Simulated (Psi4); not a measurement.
# Energy and gradient calculation of Si₂H₅Cl

Si₂H₅Cl, computed with TPSSh/def2-SVP, RKS (Psi4 1.11).

The geometry comes from this level: PBE0-D4/def2-TZVP.

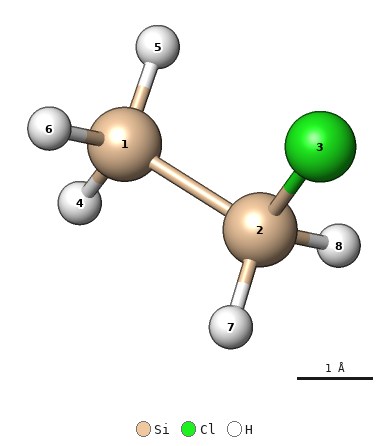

The input geometry (ball-and-stick view, seen at a tilt; atoms are numbered from 1 in the order of the input).

### Input (run.py)
```python
import psi4

psi4.set_memory('1600 MB')
psi4.set_num_threads(1)
psi4.core.set_output_file('output.dat', False)

mol = psi4.geometry("""
0 1
Si    -0.706500     0.881800    -0.390300
Si     0.573400    -0.938800     0.325900
Cl     2.431600    -0.252900     0.908000
H     -2.053000     0.410100    -0.813000
H     -0.034300     1.540700    -1.540000
H     -0.854500     1.855700     0.722100
H     -0.041800    -1.622800     1.491400
H      0.777200    -1.930900    -0.759900
symmetry c1
""")

psi4.set_options({
    'basis': 'def2-SVP',
    'scf_type': 'df',
    'scf_initial_accelerator': 'none',
})

energy_value, wavefunction = psi4.gradient("tpssh", return_wfn=True)
print('gradient / Eh bohr^-1')
print(energy_value.np.round(6))
print(f'energy = {wavefunction.energy():.10f} Eh')
```

Machine: 1 thread of Intel Xeon (Sapphire Rapids), 16 GiB of memory available, shared host.

Command:
```bash
python run.py
```

### What the program printed
```
gradient() will perform analytic gradient computation.

   => Loading Basis Set <=

    Name: DEF2-SVP
    Role: ORBITAL
    Keyword: BASIS

         ---------------------------------------------------------
                                   SCF
                              RKS Reference
                        1 Threads,   1525 MiB Core
         ---------------------------------------------------------

  ==> Geometry <==

    Molecular point group: c1
    Full point group: C1

    Geometry (in Angstrom), charge = 0, multiplicity = 1:

       Center              X                  Y                   Z               Mass
    ------------   -----------------  -----------------  -----------------  -----------------
         SI          -1.530607536890     0.987920625157    -0.692957484296    27.976926534650
         SI          -0.250707536890    -0.832679374843     0.023242515704    27.976926534650
         CL           1.607492463110    -0.146779374843     0.605342515704    34.968852682000
         H           -2.877107536890     0.516220625157    -1.115657484296     1.007825032230
         H           -0.858407536890     1.646820625157    -1.842657484296     1.007825032230
         H           -1.678607536890     1.961820625157     0.419442515704     1.007825032230
         H           -0.865907536890    -1.516679374843     1.188742515704     1.007825032230
         H           -0.046907536890    -1.824779374843    -1.062557484296     1.007825032230

  Running in c1 symmetry.

  Rotational constants: A =      0.35916  B =      0.07559  C =      0.06531 [cm^-1]
  Rotational constants: A =  10767.33381  B =   2266.20699  C =   1957.86161 [MHz]
  Nuclear repulsion =  191.508261788930213

  Charge       = 0
  Multiplicity = 1
  Electrons    = 50
  Nalpha       = 25
  Nbeta        = 25

  ==> Algorithm <==

  SCF Algorithm Type is DF.
  DIIS enabled.
  MOM disabled.
  Fractional occupation disabled.
  Guess Type is SAD.
  Energy threshold   = 1.00e-08
  Density threshold  = 1.00e-08
  Integral threshold = 1.00e-12

  ==> Primary Basis <==

  Basis Set: DEF2-SVP
    Blend: DEF2-SVP
    Number of shells: 39
    Number of basis functions: 79
    Number of Cartesian functions: 82
    Spherical Harmonics?: true
    Max angular momentum: 2

  ==> DFT Potential <==

   => LibXC <=

    Version 7.1.2

   => Composite Functional: TPSSH <=

    TPSSh Hyb-GGA Exchange-Correlation Functional

    Deriv               =              1
    GGA                 =           TRUE
    Meta                =           TRUE

    Exchange Hybrid     =           TRUE
    MP2 Hybrid          =          FALSE

   => Exchange Functionals <=

    0.9000   Tao, Perdew, Staroverov & Scuseria

   => Exact (HF) Exchange <=

    0.1000               HF

   => Correlation Functionals <=

    1.0000   Tao, Perdew, Staroverov & Scuseria

   => LibXC Density Thresholds  <==

    XC_HYB_MGGA_XC_TPSSH:  1.00E-15

   => Molecular Quadrature <=

    Radial Scheme          =       TREUTLER
    Pruning Scheme         =           NONE
    Nuclear Scheme         =       TREUTLER

    Blocking Scheme        =         OCTREE
    BS radius alpha        =              1
    Pruning alpha          =              1
    Radial Points          =             75
    Spherical Points       =            302
    Total Points           =         171954
    Total Blocks           =           1356
    Max Points             =            256
    Max Functions          =             77
    Weights Tolerance      =       1.00E-15

   => Loading Basis Set <=

    Name: (DEF2-SVP AUX)
    Role: JKFIT
    Keyword: DF_BASIS_SCF

  ==> Integral Setup <==

  DFHelper Memory: AOs need 0.024 GiB; user supplied 0.391 GiB.
  SCF_SUBTYPE=INCORE selected. In-core MEM_DF algorithm will be used.
  Using in-core AOs.

  ==> MemDFJK: Density-Fitted J/K Matrices <==

    J tasked:                   Yes
    K tasked:                   Yes
    wK tasked:                   No
    Memory [MiB]:               400
    Algorithm:                 Core
    Schwarz Cutoff:           1E-12
    Mask sparsity (%):       3.1405
    Fitting Condition:        1E-10

   => Auxiliary Basis Set <=

  Basis Set: (DEF2-SVP AUX)
    Blend: DEF2-UNIVERSAL-JKFIT
    Number of shells: 144
    Number of basis functions: 474
    Number of Cartesian functions: 565
    Spherical Harmonics?: true
    Max angular momentum: 4

  Cached 100.0% of DFT collocation blocks in 0.727 [GiB].

  Minimum eigenvalue in the overlap matrix is 5.2030532277E-03.
  Reciprocal condition number of the overlap matrix is 1.1794257262E-03.
    Using symmetric orthogonalization.

  ==> Pre-Iterations <==

  SCF Guess: Superposition of Atomic Densities via on-the-fly atomic UHF (no occupation information).

   -------------------------
    Irrep   Nso     Nmo
   -------------------------
     A         79      79
   -------------------------
    Total      79      79
   -------------------------

  ==> Iterations <==

                           Total Energy        Delta E     RMS |[F,P]|

   @DF-RKS iter SAD: -1041.60443336111666   -1.04160e+03   0.00000e+00
   @DF-RKS iter   1: -1041.91913033499804   -3.14697e-01   3.02317e-03 DIIS
   @DF-RKS iter   2: -1041.94405006159627   -2.49197e-02   1.92587e-03 DIIS
   @DF-RKS iter   3: -1041.95882298832407   -1.47729e-02   3.28848e-04 DIIS
   @DF-RKS iter   4: -1041.95926578476292   -4.42796e-04   9.40191e-05 DIIS
   @DF-RKS iter   5: -1041.95929979576636   -3.40110e-05   1.85442e-05 DIIS
   @DF-RKS iter   6: -1041.95930129666726   -1.50090e-06   3.88526e-06 DIIS
   @DF-RKS iter   7: -1041.95930136592415   -6.92569e-08   6.78844e-07 DIIS
   @DF-RKS iter   8: -1041.95930136806510   -2.14095e-09   1.01353e-07 DIIS
   @DF-RKS iter   9: -1041.95930136810694   -4.18368e-11   3.87199e-08 DIIS
   @DF-RKS iter  10: -1041.95930136811353   -6.59384e-12   3.02059e-09 DIIS
  Energy and wave function converged.

  ==> Post-Iterations <==

   Electrons on quadrature grid:
      Ntotal   =   50.0000067948 ; deviation = 6.795e-06

    Orbital Energies [Eh]
    ---------------------

    Doubly Occupied:

       1A   -101.346656     2A    -66.013520     3A    -65.980949
       4A     -9.374348     5A     -7.127506     6A     -7.120618
       7A     -7.120603     8A     -5.255582     9A     -5.227119
      10A     -3.609292    11A     -3.605097    12A     -3.605059
      13A     -3.578080    14A     -3.577730    15A     -3.577614
      16A     -0.802823    17A     -0.557864    18A     -0.497407
      19A     -0.382032    20A     -0.377718    21A     -0.350897
      22A     -0.346612    23A     -0.338935    24A     -0.301016
      25A     -0.279627

    Virtual:

      26A     -0.024606    27A     -0.000653    28A      0.023993
      29A      0.055090    30A      0.056258    31A      0.072989
      32A      0.075974    33A      0.199306    34A      0.273053
      35A      0.285402    36A      0.290465    37A      0.300349
      38A      0.321326    39A      0.330269    40A      0.340660
      41A      0.348807    42A      0.474557    43A      0.482234
      44A      0.494069    45A      0.525874    46A      0.532319
      47A      0.558114    48A      0.573674    49A      0.576732
      50A      0.607569    51A      0.636478    52A      0.741186
      53A      0.748820    54A      0.783294    55A      0.793233
      56A      0.827328    57A      0.904988    58A      0.912461
      59A      0.947497    60A      0.965418    61A      0.985201
      62A      0.996239    63A      1.010159    64A      1.329669
      65A      1.389801    66A      1.472215    67A      1.522836
      68A      1.529133    69A      1.612511    70A      1.647092
      71A      1.678095    72A      1.740944    73A      1.752597
      74A      1.754224    75A      1.992891    76A      2.061186
      77A      2.179313    78A      2.214312    79A      2.245351

    Final Occupation by Irrep:
              A
    DOCC [    25 ]
    NA   [    25 ]
    NB   [    25 ]

  @DF-RKS Final Energy: -1041.95930136811353

   => Energetics <=

    Nuclear Repulsion Energy =            191.5082617889302128
    One-Electron Energy =               -1821.9485470471320241
    Two-Electron Energy =                 653.5008373444151175
    DFT Exchange-Correlation Energy =     -65.0198534543268778
    Empirical Dispersion Energy =           0.0000000000000000
    VV10 Nonlocal Energy =                  0.0000000000000000
    Total Energy =                      -1041.9593013681135290

Computation Completed

Properties will be evaluated at   0.000000,   0.000000,   0.000000 [a0]

Properties computed using the SCF density matrix

 Multipole Moments:

 ------------------------------------------------------------------------------------
     Multipole            Electronic (a.u.)      Nuclear  (a.u.)        Total (a.u.)
 ------------------------------------------------------------------------------------

 L = 1.  Multiply by 2.5417464519 to convert [e a0] to [Debye]
 Dipole X            :          6.9356575           -7.4416977           -0.5060403
 Dipole Y            :         -0.9709105            0.8721677           -0.0987429
 Dipole Z            :          2.6603915           -2.8305720           -0.1701806
 Magnitude           :                                                    0.5429441

 ------------------------------------------------------------------------------------

	total time  =         10 seconds =       0.17 minutes

         ------------------------------------------------------------
                                   SCF GRAD
         ------------------------------------------------------------

  ==> Geometry <==

    Molecular point group: c1
    Full point group: C1

    Geometry (in Angstrom), charge = 0, multiplicity = 1:

       Center              X                  Y                   Z               Mass
    ------------   -----------------  -----------------  -----------------  -----------------
         SI          -1.530607536890     0.987920625157    -0.692957484296    27.976926534650
         SI          -0.250707536890    -0.832679374843     0.023242515704    27.976926534650
         CL           1.607492463110    -0.146779374843     0.605342515704    34.968852682000
         H           -2.877107536890     0.516220625157    -1.115657484296     1.007825032230
         H           -0.858407536890     1.646820625157    -1.842657484296     1.007825032230
         H           -1.678607536890     1.961820625157     0.419442515704     1.007825032230
         H           -0.865907536890    -1.516679374843     1.188742515704     1.007825032230
         H           -0.046907536890    -1.824779374843    -1.062557484296     1.007825032230

  Nuclear repulsion =  191.508261788930213

  ==> Basis Set <==

  Basis Set: DEF2-SVP
    Blend: DEF2-SVP
    Number of shells: 39
    Number of basis functions: 79
    Number of Cartesian functions: 82
    Spherical Harmonics?: true
    Max angular momentum: 2

  ==> DFJKGrad: Density-Fitted SCF Gradients <==

    Gradient:                    1
    J tasked:                  Yes
    K tasked:                  Yes
    wK tasked:                  No
    Integrals threads:           1
    Memory [MiB]:             1144
    Schwarz Cutoff:          1E-12
    Fitting Condition:       1E-10

   => Auxiliary Basis Set <=

  Basis Set: (DEF2-SVP AUX)
    Blend: DEF2-UNIVERSAL-JKFIT
    Number of shells: 144
    Number of basis functions: 474
    Number of Cartesian functions: 565
    Spherical Harmonics?: true
    Max angular momentum: 4

  ==> DFT Potential <==

   => LibXC <=

    Version 7.1.2

   => Composite Functional: TPSSH <=

    TPSSh Hyb-GGA Exchange-Correlation Functional

    Deriv               =              1
    GGA                 =           TRUE
    Meta                =           TRUE

    Exchange Hybrid     =           TRUE
    MP2 Hybrid          =          FALSE

   => Exchange Functionals <=

    0.9000   Tao, Perdew, Staroverov & Scuseria

   => Exact (HF) Exchange <=

    0.1000               HF

   => Correlation Functionals <=

    1.0000   Tao, Perdew, Staroverov & Scuseria

   => LibXC Density Thresholds  <==

    XC_HYB_MGGA_XC_TPSSH:  1.00E-15

   => Molecular Quadrature <=

    Radial Scheme          =       TREUTLER
    Pruning Scheme         =           NONE
    Nuclear Scheme         =       TREUTLER

    Blocking Scheme        =         OCTREE
    BS radius alpha        =              1
    Pruning alpha          =              1
    Radial Points          =             75
    Spherical Points       =            302
    Total Points           =         171954
    Total Blocks           =           1356
    Max Points             =            256
    Max Functions          =             77
    Weights Tolerance      =       1.00E-15

  -Total Gradient:
     Atom            X                  Y                   Z
    ------   -----------------  -----------------  -----------------
       1        0.000542034164    -0.000578647294     0.000280737573
       2        0.004714628066     0.003914210767     0.001184776100
       3       -0.007993371455    -0.003388623597    -0.002443415683
       4        0.001054487083    -0.000003624096     0.000380419359
       5       -0.000300080577    -0.000586603272     0.000731239602
       6        0.000177226200    -0.000750958481    -0.000591197212
       7        0.001030289709     0.000635976195    -0.000363280238
       8        0.000616731342     0.000802885729     0.000757345103

	total time  =          2 seconds =       0.03 minutes
```

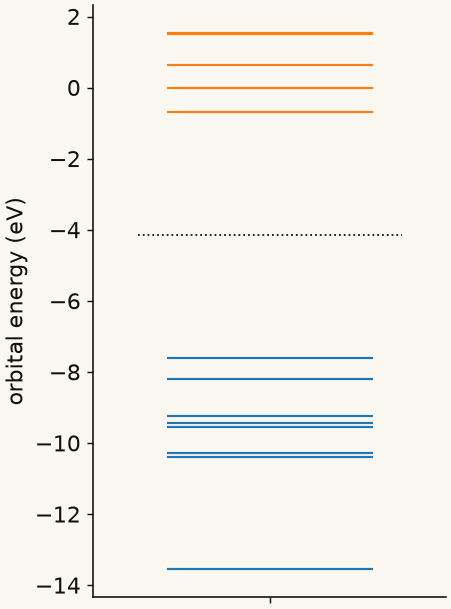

Orbital energies near the frontier; the dotted line parts filled from empty levels, and levels within 0.02 eV of each other stand side by side. Highest filled −7.61 eV, lowest empty −0.67 eV, 6.94 eV apart.

### Summary

```json
{"quantity": "outcome", "value": "converged"}
{"quantity": "total energy", "value": "−1041.959301 hartree"}
{"quantity": "basis functions", "value": "79"}
{"quantity": "largest force", "value": "0.464 eV/Å"}
{"quantity": "HOMO", "value": "−7.61 eV"}
{"quantity": "LUMO", "value": "−0.67 eV"}
{"quantity": "dipole moment", "value": "1.38 D"}
{"quantity": "wall time", "value": "13 s"}
{"quantity": "peak memory", "value": "0.95 GiB"}
```
